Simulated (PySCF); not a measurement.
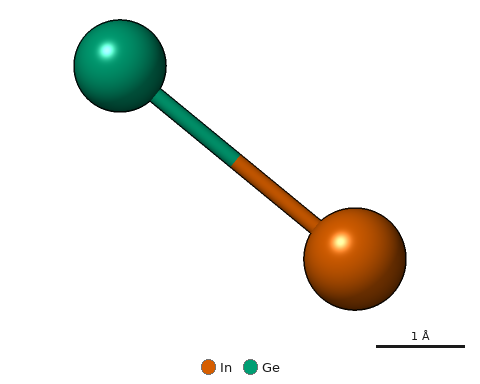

A diatomic species, drawn at its CCSD(T)/3-21G (UHF) bond length. The species has charge +1 and is a spin triplet. Singly occupied orbitals: σ↑ π↑. Program: PySCF 2.14.0; non-relativistic.

Give the equilibrium distance, the harmonic wavenumber and the dissociation energy to ground-configuration atoms with CCSD(T)/3-21G (UHF); HSE06/3-21G (UKS); PBE/3-21G (UKS); PBE0/3-21G (UKS); r2SCAN/3-21G (UKS).

The species is GeIn⁺.

```
              level  r_e (Å)  ω_e (cm⁻¹)  D_e (eV)
CCSD(T)/3-21G (UHF)    3.461          66      0.49
  HSE06/3-21G (UKS)    3.189          86      0.84
    PBE/3-21G (UKS)    3.195          85      0.92
   PBE0/3-21G (UKS)    3.196          85      0.81
 r2SCAN/3-21G (UKS)    3.152          89      0.89
```
